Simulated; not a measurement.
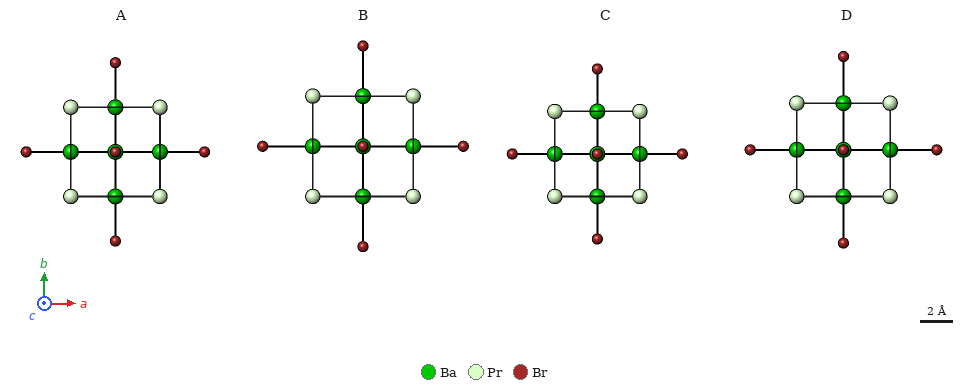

4 geometries from one relaxation of crystalline Ba3PrBr (a generated structure, set up in Pm-3m) (coarse preliminary run), in shuffled order. The picture is a ball-and-stick view of the cell of the calculation, seen along the c axis.

Theory: DFT PBE, scalar-relativistic, plane waves, PAW; 4f electrons in the core of a trivalent norm-conserving potential. Set-up: plane-wave cutoff 660 eV; k-point mesh 4 × 4 × 4; occupations gaussian; smearing width 0.1 eV; no spin polarisation; cell and atoms relaxed; force threshold 0.04 eV/Å; at most 70 steps.

Q: Put them in the order of the run, from the start to the converged end.

A: C, A, D, B. They are steps 0, 1, 2, 7, at +4.700 eV per cell of the calculation, +2.135 eV per cell of the calculation, +0.741 eV per cell of the calculation relative to the last. The energy falls by 4.700 eV per cell of the calculation in 5 accepted moves (7 points after the start). All forces vanish by symmetry, so only the cell relaxes. The pressure goes from 23.40 to 0.05 GPa. At 2 points the geometry stayed and the basis and grid were re-selected for the new cell (energy shift of 33.5 meV per cell of the calculation at most each time). The atoms keep their places relative to the cell (all moves are under 0.005 Å). The drawn cell changes as follows: a = b = c 5.370 → 6.338 Å (+18.0 %); the volume changes by +64.4 %. Near-neighbour distances that change, for instance: Ba–Br 2.685 → 3.169 Å. The space group stays Pm-3m (No. 221). Cost: 51 s on 1 thread of Arm Neoverse V2, on a shared host, peak memory 0.57 GiB.
